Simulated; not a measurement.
# Atoms in BiSb

BiSb (space group Fm3̄m, No. 225), with a = 6.295 Å. The picture shows the structure after relaxing cell and atoms with PBEsol.

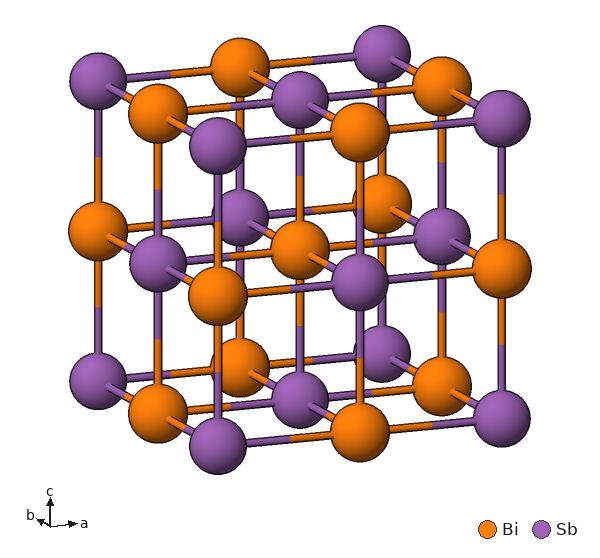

The picture shows more atoms than one cell owns: a corner is shared by eight cells, an edge by four and a face by two. That gives:

```
element        place  drawn  share of each  atoms
     Bi   on an edge     12            1/4      3
     Bi       inside      1              1      1
     Sb  at a corner      8            1/8      1
     Sb    on a face      6            1/2      3
```

So the cell holds 4 Bi and 4 Sb, which is four formula units of BiSb.

Its volume is 249.40 Å³ and the atoms in it weigh 1322.96 u, so the density is 1322.96 × 1.6605 / 249.40 = 8.81 g/cm³.

The structure was constructed for the calculation and doesn't come from an experiment.

Measured cost: 5.5 s on 4 threads of Intel Xeon 6975P-C (Granite Rapids), shared host (cell relaxation, PBEsol, BiSb, 2 atoms, k-mesh 12×12×12, cutoff 420 eV).
